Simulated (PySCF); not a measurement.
# C7H16FNSi: what the fields show

```
atom    x (Å)    y (Å)    z (Å)
   C   2.7597  -0.3986  -0.5028
   C   1.5748  -0.7232   0.3915
   C   0.1899  -0.5287  -0.2473
   C  -0.0152   0.9109  -0.7651
   C   0.2354   2.0322   0.2305
   C  -0.8947  -0.9141   0.7823
   C  -2.1983  -1.2953   0.1003
   F  -2.9149  -0.1533  -0.2578
  Si  -1.5732  -2.1812  -1.4755
   N   0.0055  -1.4815  -1.3470
   H   3.7085  -0.5996   0.0174
   H   2.7595  -1.0154  -1.4159
   H   2.7743   0.6578  -0.8118
   H   1.6300  -0.1195   1.3132
   H   1.6363  -1.7778   0.7072
   H  -1.0460   0.9787  -1.1447
   H   0.6396   1.0477  -1.6433
   H  -0.3985   1.9349   1.1256
   H   1.2829   2.0659   0.5681
   H   0.0063   3.0094  -0.2206
   H  -1.0633  -0.1123   1.5183
   H  -0.5422  -1.7978   1.3410
   H  -2.8408  -1.8862   0.7730
   H  -2.3617  -1.8126  -2.6928
   H  -1.5925  -3.6761  -1.3687
   H   0.6705  -1.3987  -2.1054
```

Geometry: PBE0-D3(BJ)/def2-SVP.

Level of theory: PBE0/pcSseg-1, SCF density, gas phase, non-relativistic (PySCF 2.14.0).

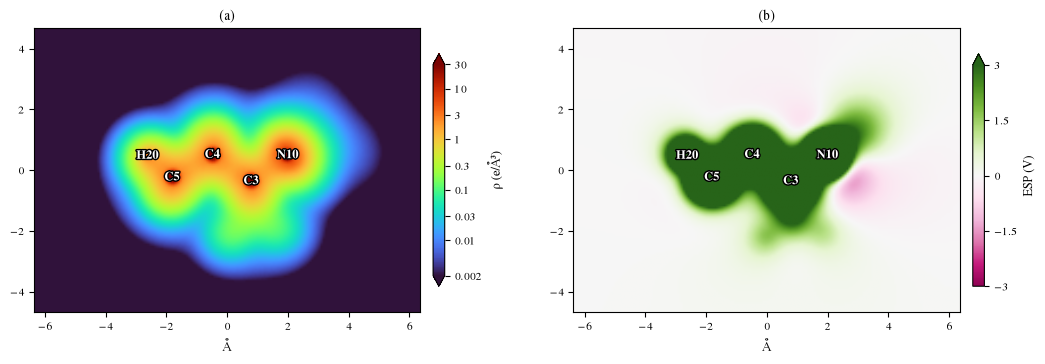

Figure 1. (a) total electron density; (b) molecular electrostatic potential on the plane of atoms C4, C5 and H20.

What does the map show?

The plane passes through C, N and H nuclei.
C–N (1.47 Å): ρ is about 1.8 e/Å³ halfway.
C–C (1.54 Å): ρ at the midpoint is about 1.6 e/Å³.
C–H (1.10 Å): ρ at the midpoint is about 1.9 e/Å³.
In this plane, outside the dense part of the molecule, the potential is most negative (−1.4 V) near N10.

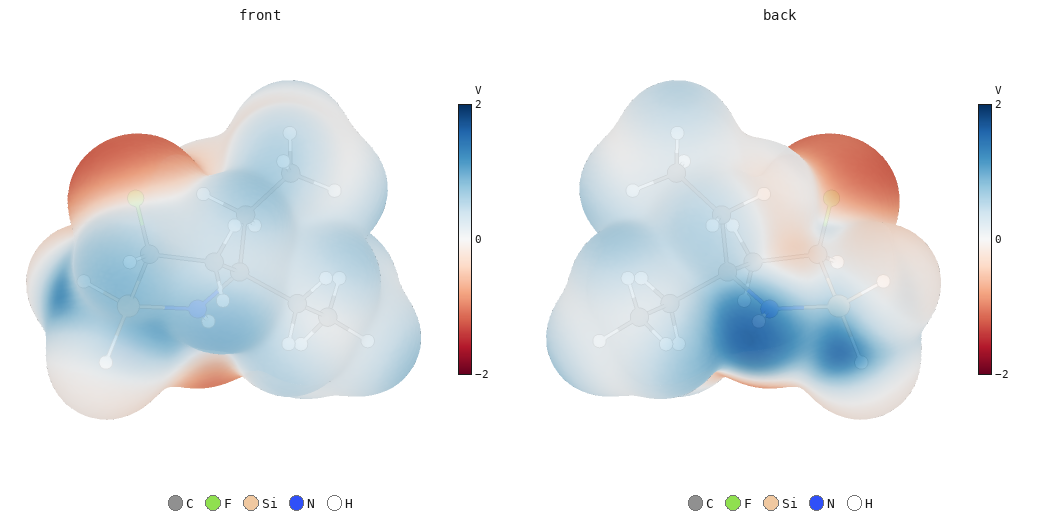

Figure 2. The electrostatic potential painted on the density surface at 0.002 e/bohr³, seen from the front and from behind; red is negative and blue positive.

Where is the surface potential most negative and most positive?

The most negative region (about −1.2 V) lies over F8, the most positive (about +1.5 V) over Si9 and H26.

Cost: the PBE0/pcSseg-1 NMR shielding run behind this (26 atoms in its input) took 90 s (wall time) on one thread of Arm Neoverse V2, with a peak memory of 1.3 GiB. The host was shared with other jobs, which can slow a run.
